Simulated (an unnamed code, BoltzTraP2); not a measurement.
# Carriers in PbO (invented, started as wurtzite), part 2 of 4

How do electrons and holes move in PbO (invented, started as wurtzite)? Find the band edges, their curvature and the transport coefficients against doping.

unnamed code; DFT PBEsol, scalar-relativistic, plane waves, PAW.

So far, gap on the ground-state mesh (eV): step 2 (a first look on a coarse mesh) 0.978; step 3 (relaxing cell and atoms) 1.83.

## Step 4: Relaxing the structure

Gaps and masses hang on the geometry, which is therefore relaxed at this level first.

input.yaml

```yaml
crystal:
  lattice:
    - [4.1486701077, -3.411e-07, 0.0]
    - [-2.0743347585, 3.5928538758, 0.0]
    - [0.0, 0.0, 5.6632709163]
  atoms:
    - { symbol: Pb, position: [0.3333333333, 0.6666666667, -0.0189056271] }
    - { symbol: Pb, position: [0.6666666667, 0.3333333333, 0.4810943729] }
    - { symbol: O, position: [0.3333333333, 0.6666666667, 0.3939056271] }
    - { symbol: O, position: [0.6666666667, 0.3333333333, 0.8939056271] }
kpoints:
  mp_grid: { grid: [9, 9, 6] }
hamiltonian:
  xc: pbesol
scf:
  occupations: { method: gaussian, width: 0.02 }
output:
  forces: true
  stress: true
  eigenvalues: true
relax:
  adjacent_minimum: "off"
  f_tol: 0.005
  max_steps: 80
  cell: { stress_tol: 0.05 }
```

Run with:

```console
$ dft run input.yaml --threads 2 --pin off --max-ram 5120MiB --backend cpu --events-out ev --progress --plain --runs-dir out
```

Numbers of over 12 decimals in the logs are rounded to 6 here.

Output:

```text
[...]
Crystal: 4 atoms, lattice volume = 84.414 Å³
Basis set: ecut = 420 eV, 1645 PW (Γ), exchange–correlation on 60×60×80 points (8 copies of the dense FFT grid, shifted against one another)
Bands: 24, of which v1, the nominal top of the filled ones, is band 20 counted from 1 (19 counted from 0)
Symmetry: 12 space group operations
[...]
k-points: 48 of 486 (time reversal used)
[...]
--- Relaxed structure (4 steps of the walk, 4 accepted, 1 SCFs on fresh bases) ---
[...]
cell:  # Å, volume = 84.3093 Å³
    - [4.171368, -3.4293645691424663e-7, 0]
    - [-2.085684, 3.612511, 0]
    - [0, 0, 5.594842]
  atoms:
    - { symbol: Pb, position: [0.333333, 0.666667, -0.021289] }
    - { symbol: Pb, position: [0.666667, 0.333333, 0.478711] }
    - { symbol: O, position: [0.333333, 0.666667, 0.396289] }
    - { symbol: O, position: [0.666667, 0.333333, 0.896289] }
[key lines of the parts left out:]
SCF converged after 5 iterations
Free energy (F): -24630.160453 eV
Fermi energy:    8.775124 eV
P = ⅓ Tr σ = 0.0017 GPa (0.017 kbar)
```

The job ended after 27 s (2 threads of Arm Neoverse V1, shared host; peak memory 0.38 GiB; 54 s of CPU time).

Step by step:

```csv
step,energy less that of the first step (eV),largest force component (eV/Å),pressure (GPa),volume (Å³)
1,0.0000,0.0014,0.15,84.41
2,-0.0004,0.0008,-0.10,84.62
3,-0.0016,0.0068,0.02,84.29
4,-0.0016,0.0022,0.00,84.31
5*,-0.0016,0.0021,0.00,84.31
```

Relaxation steps marked * repeat the geometry before them on a plane-wave basis chosen anew for their cell, so energy and pressure can jump there.

The run keeps the 12 symmetry operations that it works with, so distortions that break them were not tested.

```csv
"conventional cell, symmetrised",before,after,change
a (Å),4.149,4.171,+0.5 %
b (Å),4.149,4.171,+0.5 %
c (Å),5.663,5.595,-1.2 %
volume (Å³/atom),21.10,21.08,-0.1 %
```

The atoms that moved most (Å, as changes of fractional coordinates times the final cell):

```csv
atom,dx,dy,dz,length
O3,0.000,0.000,0.013,0.013
Pb1,0.000,0.000,-0.013,0.013
Pb2,0.000,0.000,-0.013,0.013
O4,0.000,0.000,0.013,0.013
```

Numbers from this step:

```yaml
free_energy: -24630.1605 eV
pressure: 0.001725 GPa
energy_per_atom: -6157.5401 eV
volume_per_atom: 21.08 Å³
cbm_k: 0, 0.4444, 0.3333
gap_on_the_ground_state_mesh: 1.764 eV
direct_gap_on_the_ground_state_mesh: 1.964 eV
```

The relaxation ends with a largest force component of 0.0021 eV/Å and a pressure of 0.00 GPa.

## Step 5: Tighter thresholds

The runs that follow take small differences, which need a base closer to rest than an ordinary relaxation gives.

input.yaml

```yaml
crystal:
  lattice:
    - [4.1713681945, -3.429e-07, 0.0]
    - [-2.0856838003, 3.6125109964, 0.0]
    - [0.0, 0.0, 5.5948422384]
  atoms:
    - { symbol: Pb, position: [0.3333333333, 0.6666666667, -0.0212893219] }
    - { symbol: Pb, position: [0.6666666667, 0.3333333333, 0.4787106781] }
    - { symbol: O, position: [0.3333333333, 0.6666666667, 0.3962893219] }
    - { symbol: O, position: [0.6666666667, 0.3333333333, 0.8962893219] }
kpoints:
  mp_grid: { grid: [9, 9, 6] }
hamiltonian:
  xc: pbesol
scf:
  occupations: { method: fixed }
output:
  forces: true
  stress: true
  eigenvalues: true
  write_density: true
  write_potential: true
  elf: true
  volumetric_format: npy
relax:
  adjacent_minimum: "off"
  f_tol: 0.001
  max_steps: 60
  cell: { stress_tol: 0.01 }
```

Output:

```text
[...]
Crystal: 4 atoms, lattice volume = 84.309 Å³
Basis set: ecut = 420 eV, 1645 PW (Γ), exchange–correlation on 60×60×80 points (8 copies of the dense FFT grid, shifted against one another)
Bands: 24, of which v1, the nominal top of the filled ones, is band 20 counted from 1 (19 counted from 0)
Symmetry: 12 space group operations
[...]
k-points: 48 of 486 (time reversal used)
[...]
SCF iter   1: F=—  HF=-24630.234872 eV  |F-HF|=—  |Δ(HF+E_count)|=         —  Δρ=2.16e-2  dr2=4.05e-1  ethr=1.77e-3  ⟨swp⟩=5.0  Hψ=4316  notcnv=0  defer=87
[...]
SCF iter   8: F=-24630.160453 eV  HF=-24630.160453 eV  |F-HF|=1.36e-9  |Δ(HF+E_count)|=   2.52e-9  Δρ=1.73e-6  dr2=1.98e-9  ethr=2.50e-10  ⟨swp⟩=9.5  Hψ=7876  notcnv=0
SCF 1 converged in 8 iterations: F = -24630.160453 eV  dr2 = 1.98e-9
[...]
relax step   1: F+E_penalty+E_count = -24630.16045340 eV  Δ(F+E_penalty+E_count) = +0.000e0 eV  max|allowed force component| = 2.133e-3 eV/Å  Δτ_max = 0.0000 Å  P = +0.002 GPa  Ω = 84.309 Å³  (8 SCF iters, dr2 threshold 1.00e-7 eV, accepted)
Crystal: 4 atoms, lattice volume = 84.282 Å³
Basis set: ecut = 420 eV, 1633 PW (Γ), exchange–correlation on 60×60×80 points (8 copies of the dense FFT grid, shifted against one another)
[...]
SCF iter   6: F=-24630.160536 eV  HF=-24630.160536 eV  |F-HF|=1.49e-10  |Δ(HF+E_count)|=  9.28e-10  Δρ=7.81e-7  dr2=5.34e-10  ethr=8.90e-12  ⟨swp⟩=10.5  Hψ=8426  notcnv=0
SCF 2 converged in 6 iterations: F = -24630.160536 eV  dr2 = 5.34e-10
[...]
relax step   2: F+E_penalty+E_count = -24630.16053576 eV  Δ(F+E_penalty+E_count) = -8.235e-5 eV  max|allowed force component| = 2.107e-3 eV/Å  Δτ_max = 0.0011 Å  P = +0.007 GPa  Ω = 84.282 Å³  energy of the carried Pulay correction = +5.399e-5 eV  (6 SCF iters, dr2 threshold 3.56e-9 eV, accepted)
Crystal: 4 atoms, lattice volume = 84.272 Å³
[...]
SCF iter   6: F=-24630.160570 eV  HF=-24630.160570 eV  |F-HF|=2.11e-10  |Δ(HF+E_count)|=   3.13e-9  Δρ=4.23e-7  dr2=1.57e-10  ethr=1.77e-12  ⟨swp⟩=10.1  Hψ=8261  notcnv=0
SCF 3 converged in 6 iterations: F = -24630.160570 eV  dr2 = 1.57e-10
relax step   3: F+E_penalty+E_count = -24630.16057009 eV  Δ(F+E_penalty+E_count) = -3.433e-5 eV  max|allowed force component| = 8.677e-4 eV/Å  Δτ_max = 0.0021 Å  P = -0.024 GPa  Ω = 84.272 Å³  energy of the carried Pulay correction = +7.208e-5 eV  (6 SCF iters, dr2 threshold 7.10e-10 eV, accepted)
[...]
relax step   4: F+E_penalty+E_count = -24630.16066834 eV  Δ(F+E_penalty+E_count) = -9.825e-5 eV  max|allowed force component| = 2.421e-4 eV/Å  Δτ_max = 0.0001 Å  P = +0.019 GPa  Ω = 84.223 Å³  energy of the carried Pulay correction = +1.698e-4 eV  (5 SCF iters, dr2 threshold 1.52e-9 eV, accepted)
[...]
relax step   5: F+E_penalty+E_count = -24630.16062202 eV  Δ(F+E_penalty+E_count) = +4.632e-5 eV  max|allowed force component| = 5.010e-5 eV/Å  Δτ_max = 0.0002 Å  P = +0.000 GPa  Ω = 84.247 Å³  energy of the carried Pulay correction = +1.220e-4 eV  (5 SCF iters, dr2 threshold 9.99e-10 eV, accepted)
[...]
SCF iter   6: F=-24630.160452 eV  HF=-24630.160452 eV  |F-HF|=3.64e-12  |Δ(HF+E_count)|=  3.64e-12  Δρ=2.07e-8  dr2=3.98e-13  ethr=1.00e-12  ⟨swp⟩=9.8  Hψ=6792  notcnv=0
SCF 6 converged in 6 iterations: F = -24630.160452 eV  dr2 = 3.98e-13
relax step   6: F+E_penalty+E_count = -24630.16045193 eV  Δ(F+E_penalty+E_count) = +1.701e-4 eV  max|allowed force component| = 6.340e-5 eV/Å  Δτ_max = 0.0000 Å  P = -0.002 GPa  Ω = 84.247 Å³  stress off target by 6.33e-3 GPa  SCF on the basis re-selected at this cell (its energy is not comparable with the rows above)  (6 SCF iters)
[...]
SCF converged after 6 iterations
Free energy (F): -24630.160452 eV
[...]
Internal energy: -24630.160452 eV  (E = F + TS)
E sigma→0 (E₀):  -24630.160452 eV
Fermi energy:    7.911140 eV
[...]
--- Forces (eV/Å), atoms counted from 1 ---
  atom   1  Pb     0.00000000    -0.00000000     0.00006346
  atom   2  Pb     0.00000000     0.00000000     0.00006346
  atom   3  O     -0.00000000     0.00000000    -0.00006333
  atom   4  O      0.00000000    -0.00000000    -0.00006333
  max |Σ_I F_I| component: 2.57e-7 eV/Å
--- Stress (GPa, compression-positive) ---
       -0.000039      -0.000000       0.000000
        0.000000      -0.000039      -0.000000
        0.000000      -0.000000      -0.006326
  P = ⅓ Tr σ = -0.0021 GPa (-0.021 kbar)
--- Band table (eV; the first three rows and the last of 48) ---
  k-point 0: bands = [... 16 lower, 4.8505, 5.6264, 5.6264, 5.6487, 11.6450, 12.5286, 12.5286, 13.2257]
  k-point 1: bands = [... 16 lower, 4.9067, 5.5806, 5.5806, 5.8368, 11.4814, 12.5130, 12.5130, 13.1124]
  k-point 2: bands = [... 16 lower, 5.4495, 5.4495, 5.6371, 6.2061, 11.2062, 12.5191, 12.5191, 12.6053]
  k-point 47: bands = [... 16 lower, 5.4617, 5.4617, 7.9111, 7.9111, 9.8559, 9.8559, 11.2867, 11.2867]
--- Relaxed structure (5 steps of the walk, 5 accepted, 1 SCFs on fresh bases) ---
[...]
cell:  # Å, volume = 84.2469 Å³
    - [4.174851, -3.4318047691829776e-7, 0]
    - [-2.087425, 3.615527, 0]
    - [0, 0, 5.581379]
  atoms:
    - { symbol: Pb, position: [0.333333, 0.666667, -0.021859] }
    - { symbol: Pb, position: [0.666667, 0.333333, 0.478141] }
    - { symbol: O, position: [0.333333, 0.666667, 0.396859] }
    - { symbol: O, position: [0.666667, 0.333333, 0.896859] }
```

Elapsed: 34 s, on 2 threads; peak memory 0.38 GiB.

Relaxation path:

```csv
step,energy less that of the first step (eV),largest force component (eV/Å),pressure (GPa),volume (Å³)
1,0.0000,0.0021,0.00,84.31
2,-0.0001,0.0021,0.01,84.28
3,-0.0001,0.0009,-0.02,84.27
4,-0.0002,0.0002,0.02,84.22
5,-0.0002,0.0001,0.00,84.25
6*,0.0000,0.0001,0.00,84.25
```

Relaxation steps marked * repeat the geometry before them on a plane-wave basis chosen anew for their cell, so energy and pressure can jump there.

Forces are held to the 12 operations that the run works with; a distortion that breaks them can't arise in this run.

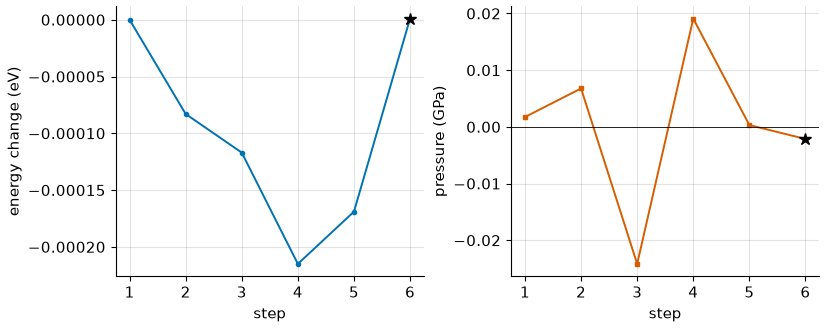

Energy and pressure along the relaxation. Stars mark steps on a basis chosen anew.

```csv
"conventional cell, symmetrised",before,after,change
a (Å),4.171,4.175,+0.1 %
b (Å),4.171,4.175,+0.1 %
c (Å),5.595,5.581,-0.2 %
volume (Å³/atom),21.08,21.06,-0.1 %
```

The relaxed structure:

```xyz
4
Lattice="4.1749 0.0000 0.0000 -2.0874 3.6155 0.0000 0.0000 0.0000 5.5814" Properties=species:S:1:pos:R:3 pbc="T T T"
Pb    0.0000    2.4104   -0.1220
Pb    2.0874    1.2052    2.6687
O     0.0000    2.4104    2.2150
O     2.0874    1.2052    5.0057
```

This step gave:

* pressure: -0.002135 GPa
* volume per atom: 21.06 Å³
* gap on the ground-state mesh: 1.754 eV
* direct gap on the ground-state mesh: 1.945 eV

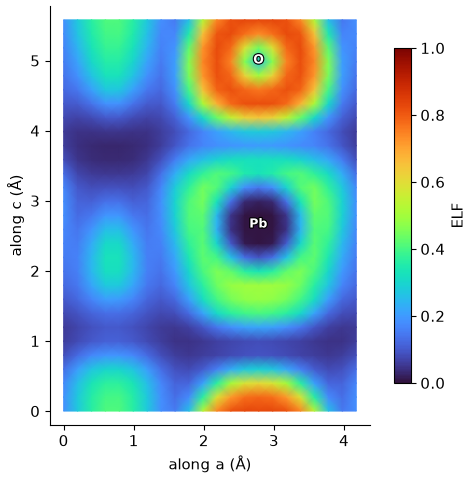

ELF in the ac plane at fractional y = 0.333, with atoms of Pb and O within 0.2 Å of it. It is the smooth field of the valence electrons, not physical close to the nuclei.

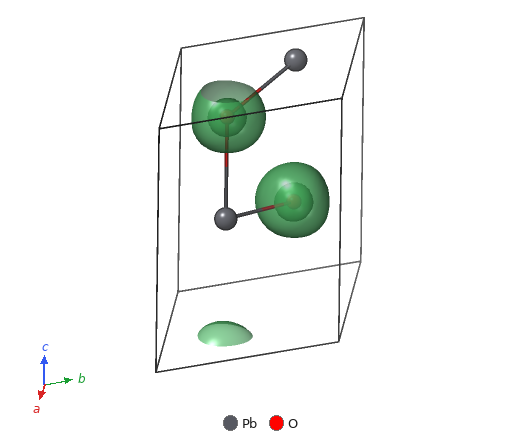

Surface of ELF = 0.75.

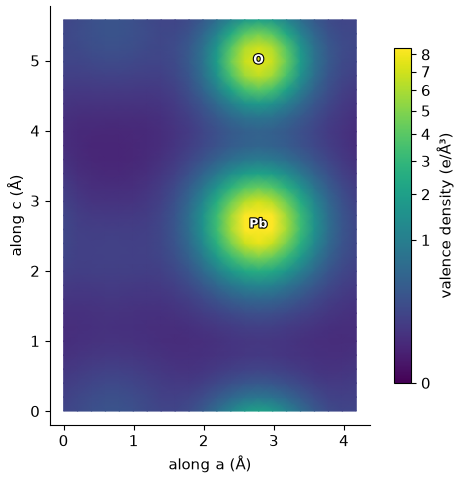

Valence density in the ac plane at fractional y = 0.333, with atoms of Pb and O within 0.2 Å of it. It is the smooth field of the valence electrons, not physical close to the nuclei. The colour scale is stretched toward low values.

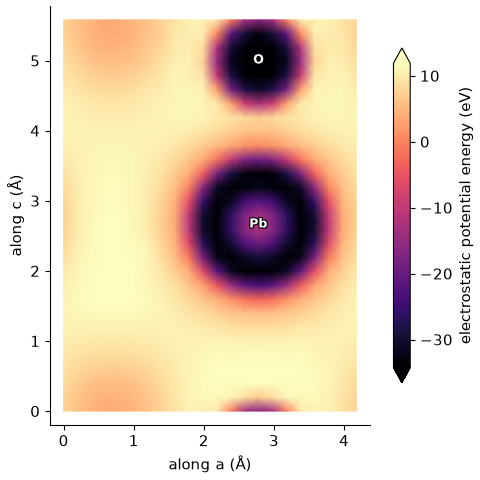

Electrostatic potential energy in the ac plane at fractional y = 0.333, with atoms of Pb and O within 0.2 Å of it. With pseudopotentials it is smooth inside the atoms' cores, unlike the true potential.

## Step 6: Bands over the whole zone

A mesh of 18×18×10 points at fixed density shows where the extrema lie and feeds the interpolation.

input.yaml

```yaml
crystal:
  lattice:
    - [4.174851257, -3.432e-07, 0.0]
    - [-2.0874253313, 3.6155274172, 0.0]
    - [0.0, 0.0, 5.5813787867]
  atoms:
    - { symbol: Pb, position: [0.3333333333, 0.6666666667, -0.0218594197] }
    - { symbol: Pb, position: [0.6666666667, 0.3333333333, 0.4781405803] }
    - { symbol: O, position: [0.3333333333, 0.6666666667, 0.3968594197] }
    - { symbol: O, position: [0.6666666667, 0.3333333333, 0.8968594197] }
kpoints:
  mp_grid: { grid: [9, 9, 6] }
  band_path:
    path:
      - [[0.0, 0.0, 0.0], [0.5, 0.0, 0.0], [0.33333333, 0.33333333, 0.0], [0.0, 0.0, 0.0], [0.0, 0.0, 0.5], [0.5, 0.0, 0.5], [0.33333333, 0.33333333, 0.5], [0.0, 0.0, 0.5]]
      - [[0.5, 0.0, 0.5], [0.5, 0.0, 0.0]]
      - [[0.33333333, 0.33333333, 0.5], [0.33333333, 0.33333333, 0.0]]
    npoints: 8
hamiltonian:
  xc: pbesol
scf:
  occupations: { method: gaussian, width: 0.01 }
  n_extra_bands: 10
output:
  eigenvalues: true
  boltztrap: { nscf_kmesh: [18, 18, 10] }
checkpoint:
  read: start.run
  write: ck
  compress: false
  write_wavefunctions: false
  write_every: 100000
```

Output:

```text
Warning: checkpoint.read: basis.xc_grid differs: saved 2, current 1 (points along each axis for each point of the dense box; where the key is left out runs that use forces, runs that use the stress, dielectric runs by a finite field, finite-displacement phonons, runs of phonons.displacement_patterns under a GGA or a meta-GGA, phonons by method: dfpt, dielectric runs by the response, runs on support functions, runs on [...]
[...]
Crystal: 4 atoms, lattice volume = 84.247 Å³
Basis set: ecut = 420 eV, 1633 PW (Γ)
Bands: 30, of which v1, the nominal top of the filled ones, is band 20 counted from 1 (19 counted from 0)
Symmetry: 12 space group operations
[...]
k-points: 48 of 486 (time reversal used)
[...]
SCF iter   1: F=—  HF=-24630.160461 eV  |F-HF|=—  |Δ(HF+E_count)|=         —  Δρ=8.64e-7  dr2=2.12e-10  ethr=5.91e-8  ⟨swp⟩=4.2  Hψ=11963  notcnv=0
eigensolver tolerance schedule: the retry pair's looser diagonalisation over-reported the residual by 111330.16 of it (diagonalisation noise at an unbounded share of the residual, at the tolerance the schedule requests for it); recorded, not acted on — ethr = c·dr2/N_el stays at c = 1.0e-1
[...]
SCF iter   2: F=-24630.160461 eV  HF=-24630.160461 eV  |F-HF|=3.06e-10  |Δ(HF+E_count)|=  6.00e-10  Δρ=8.69e-7  dr2=4.75e-10  ethr=1.00e-12  ⟨swp⟩=6.4  Hψ=5714  notcnv=0
SCF 1 converged in 2 iterations: F = -24630.160461 eV  dr2 = 4.75e-10
[...]
NSCF: frozen V_eff on 75 k-points
[...]
SCF converged after 2 iterations
Free energy (F): -24630.160461 eV
[...]
Internal energy: -24630.160461 eV  (E = F + TS)
E sigma→0 (E₀):  -24630.160461 eV
Fermi energy:    8.788123 eV
[...]
--- Band table (eV; the first three rows and the last of 48) ---
  k-point 0: bands = [... 16 lower, 4.8505, 5.6264, 5.6264, 5.6487, 11.6450, 12.5286, 12.5286, 13.2257, ... 6 higher]
  k-point 1: bands = [... 16 lower, 4.9067, 5.5806, 5.5806, 5.8368, 11.4814, 12.5130, 12.5130, 13.1124, ... 6 higher]
  k-point 2: bands = [... 16 lower, 5.4495, 5.4495, 5.6371, 6.2061, 11.2062, 12.5191, 12.5191, 12.6053, ... 6 higher]
  k-point 47: bands = [... 16 lower, 5.4617, 5.4617, 7.9111, 7.9111, 9.8559, 9.8559, 11.2867, 11.2867, ... 6 higher]
```

The job ended after 30 s (2 threads; peak memory 0.49 GiB).

Electronic bands along the path, in eV, zero at the Fermi level of the run; v1 is the highest filled band, c1 the lowest empty one:

```csv
point,v4,v3,v2,v1,c1,c2,c3,c4
Γ,-3.94,-3.16,-3.16,-3.14,2.86,3.74,3.74,4.44
M,-3.99,-3.58,-1.92,-1.79,1.17,2.56,3.89,4.38
K,-4.45,-4.04,-1.10,-1.10,2.25,3.22,3.22,3.41
Γ,-3.94,-3.16,-3.16,-3.14,2.86,3.74,3.74,4.44
A,-3.53,-3.53,-2.54,-2.54,2.63,2.63,3.84,3.84
L,-3.63,-3.63,-1.59,-1.59,0.89,0.89,3.82,3.82
H,-3.33,-3.33,-0.88,-0.88,1.07,1.07,2.50,2.50
A,-3.53,-3.53,-2.54,-2.54,2.63,2.63,3.84,3.84
jump to L,-3.63,-3.63,-1.59,-1.59,0.89,0.89,3.82,3.82
M,-3.99,-3.58,-1.92,-1.79,1.17,2.56,3.89,4.38
jump to H,-3.33,-3.33,-0.88,-0.88,1.07,1.07,2.50,2.50
K,-4.45,-4.04,-1.10,-1.10,2.25,3.22,3.22,3.41
```

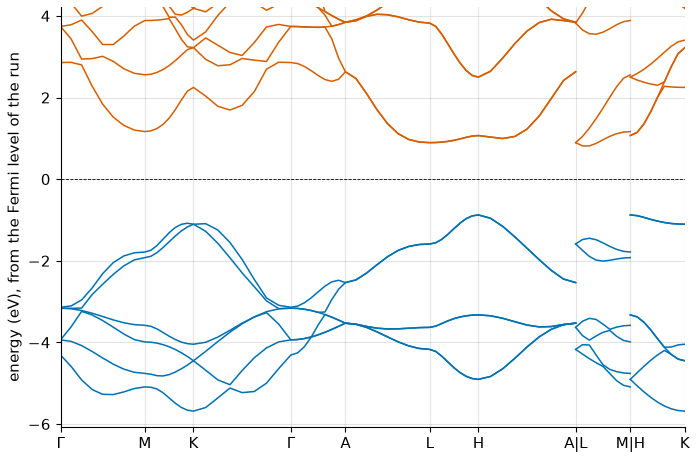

Electronic bands along the path; lines of filled and empty bands in two colours.

On this path the gap is indirect, 1.69 eV, with the valence top at H and the conduction bottom between L and M. The least direct gap is 1.95 eV.

## Step 7: Locating the extrema

An extremum need not lie on a mesh point. Small steps around each candidate give slope and curvature, and a Newton step moves towards the true extremum.

input.yaml, the sections that differ from step 6:

```yaml
kpoints:
  mp_grid: { grid: [9, 9, 6] }
output:
  eigenvalues: true
  eigenstates:
    kpoints:
      - [0.0, -0.5, 0.4]
      - [0.032075015, -0.516037505, 0.4]
      - [-3.0e-09, -0.472222221, 0.4]
      - [0.0, -0.5, 0.442881242]
      - [0.022680459, -0.491698373, 0.4]
      - [0.022680462, -0.530982085, 0.4]
      - [0.022680461, -0.511340229, 0.430321617]
      - [0.022680461, -0.511340229, 0.369678383]
      - [-2.0e-09, -0.480358144, 0.430321617]
      - [-2.0e-09, -0.480358144, 0.369678383]
      - [-0.032075015, -0.483962495, 0.4]
      - [3.0e-09, -0.527777779, 0.4]
      - [0.0, -0.5, 0.357118758]
      - [-0.022680459, -0.508301627, 0.4]
      - [-0.022680462, -0.469017915, 0.4]
      - [-0.022680461, -0.488659771, 0.369678383]
      - [-0.022680461, -0.488659771, 0.430321617]
      - [2.0e-09, -0.519641856, 0.369678383]
      - [2.0e-09, -0.519641856, 0.430321617]
# crystal, hamiltonian, scf, checkpoint: as in step 6
```

Output:

```text
[...]
Crystal: 4 atoms, lattice volume = 84.247 Å³
Basis set: ecut = 420 eV, 1633 PW (Γ)
Bands: 30, of which v1, the nominal top of the filled ones, is band 20 counted from 1 (19 counted from 0)
Symmetry: 12 space group operations
[...]
k-points: 48 of 486 (time reversal used)
[...]
SCF iter   2: F=-24630.160461 eV  HF=-24630.160461 eV  |F-HF|=3.06e-10  |Δ(HF+E_count)|=  6.00e-10  Δρ=8.69e-7  dr2=4.75e-10  ethr=1.00e-12  ⟨swp⟩=6.4  Hψ=5714  notcnv=0
SCF 1 converged in 2 iterations: F = -24630.160461 eV  dr2 = 4.75e-10
[...]
SCF converged after 2 iterations
Free energy (F): -24630.160461 eV
[...]
Internal energy: -24630.160461 eV  (E = F + TS)
E sigma→0 (E₀):  -24630.160461 eV
Fermi energy:    8.788123 eV
[...]
--- Band table (eV; the first three rows and the last of 48) ---
  k-point 0: bands = [... 16 lower, 4.8505, 5.6264, 5.6264, 5.6487, 11.6450, 12.5286, 12.5286, 13.2257, ... 6 higher]
  k-point 1: bands = [... 16 lower, 4.9067, 5.5806, 5.5806, 5.8368, 11.4814, 12.5130, 12.5130, 13.1124, ... 6 higher]
  k-point 2: bands = [... 16 lower, 5.4495, 5.4495, 5.6371, 6.2061, 11.2062, 12.5191, 12.5191, 12.6053, ... 6 higher]
  k-point 47: bands = [... 16 lower, 5.4617, 5.4617, 7.9111, 7.9111, 9.8559, 9.8559, 11.2867, 11.2867, ... 6 higher]
```

The job ended after 7 s (2 threads; peak memory 0.36 GiB).

(Part 2 of 4 ends here.)

[Launcher and loader lines and one remark on files are left out of these logs.]

[Logs are printed without paths, hosts, clocks, repeated set-up lines and the standing remarks that a program may print on its own settings, such as how far it seeks lower states.]

[Hosts, paths, dates, database ids (printed as entryN), source tags and the programs' standing remarks are cut or masked in the printed files.]
